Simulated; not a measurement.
## Electronic structure of Mn2SbN3 in real space

The calculation's input:

```
crystal:
  lattice:
    - [2.8267862883, 1.6320458245, 3.0806628632]
    - [-2.8267862883, 1.6320458245, 3.0806628632]
    - [0.0, -3.264091649, 3.0806628631]
  atoms:
    - { symbol: Mn, position: [0.779123462, 0.779123462, 0.779123462], spin: 4.0 }
    - { symbol: Mn, position: [0.220876538, 0.220876538, 0.220876538], spin: -4.0 }
    - { symbol: Sb, position: [0.5, 0.5, 0.5] }
    - { symbol: "N", position: [0.0, 0.0, 0.5] }
    - { symbol: "N", position: [0.5, 0.0, 0.0] }
    - { symbol: "N", position: [0.0, 0.5, 0.0] }
basis:
  ecutwfc: 420
kpoints:
  mp_grid: { grid: [6, 6, 6] }
hamiltonian:
  xc: pbe
scf:
  occupations: { method: gaussian, width: 0.1 }
output:
  forces: true
  stress: true
  eigenvalues: true
  populations: true
  write_density: true
  write_potential: true
  elf: true
  volumetric_format: npy
magnetization:
  spin_polarized: true
relax:
  adjacent_minimum: "off"
  f_tol: 0.01
  max_steps: 40
  cell: { stress_tol: 0.05 }
```

Launched as:

```sh
dft run input.yaml --threads 1 --pin off --max-ram 2560MiB --backend cpu --events-out ev --progress --plain --runs-dir out
```

Below, planes, directions and counts refer to the conventional cell (a = 5.65 Å, b = 5.65 Å, c = 9.24 Å, α = 90.00°, β = 90.00°, γ = 120.00°).

The fields are those of the relaxed geometry.

Space group R-3m; a generated structure, not necessarily the stable one; the program warned that a starting moment wasn't kept; spin-polarised, but the moments vanished.

Method: DFT PBE, scalar-relativistic, plane waves, PAW.

Core electrons are frozen (PAW), and the valence fields are smoothed inside the atomic spheres.

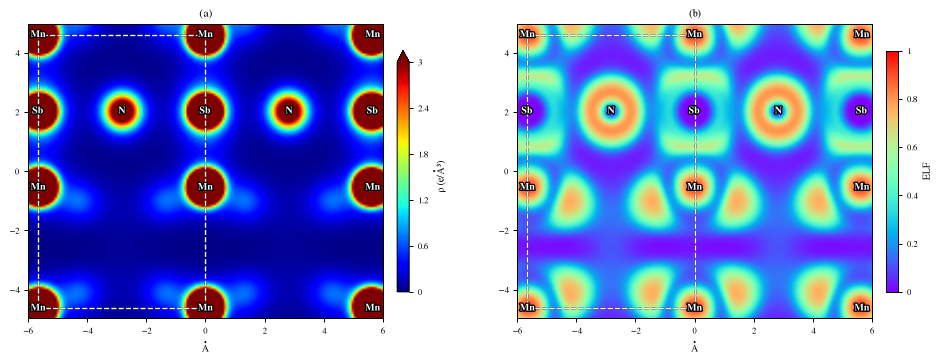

Figure 1. (a) valence electron density; (b) ELF on the (100) plane of the conventional cell.

Question: Describe what can be read from this map.

Answer: The plane passes through Mn, Sb and N nuclei. Atoms just off the plane (N, 0.8 Å away) can leave unmarked features too. Mn–Sb (2.58 Å): ρ at the midpoint is about 0.45 e/Å³; the ELF peaks at about 0.60 between the atoms. Between the atoms the lowest density in this plane is 0.02 e/Å³. The features right at Mn lie inside the PAW spheres, where the map follows smoothed inner orbitals and isn't to be read closely.

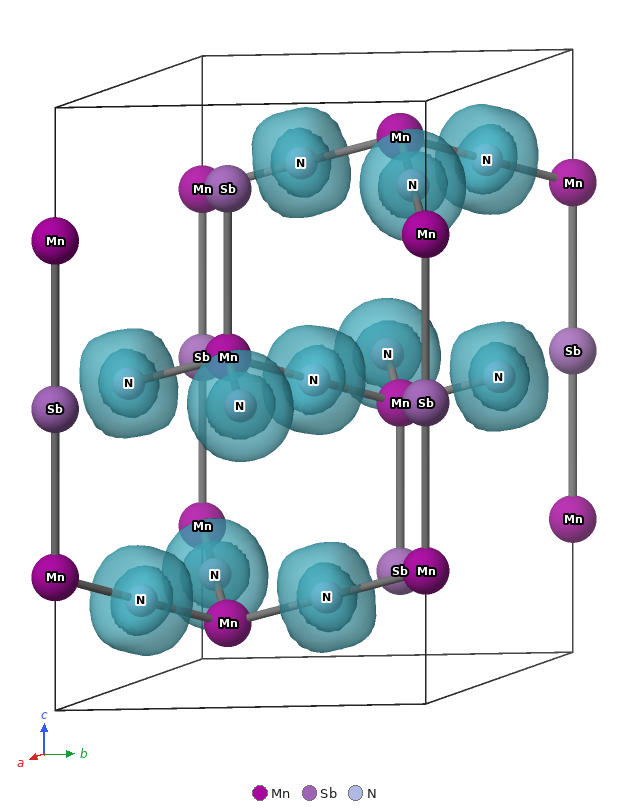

Figure 2. Isosurface of the ELF at 0.75 (cyan), seen slightly off an axis. Only the valence region is drawn (cores and ρ < 0.01 e/Å³ removed). Sticks mark near contacts.

Question: Where are the electrons localised?

Answer: At this value the surface marks out nine regions wrapped around N (the valence shell of each), counted in one cell of 18 atoms. Any copies at cell faces, edges or corners count once.


Mn–N (1.71 Å): the ELF peaks at about 0.80 in the valence shell of N, 0.6 Å from its nucleus, and is about 0.35 at the midpoint.

Question: Does the calculation give a band gap?

Answer: It is metallic or semimetallic at this level of theory: no gap opens; semilocal functionals without U, or without the true magnetic order, often close the gap of such compounds.

Cost: the PBE cell relaxation behind this (6 atoms in its input) took 84 s of wall time on one thread of Arm Neoverse V1, with a peak memory of 0.47 GiB. The host was shared, so the time is rough. The program was a development build.
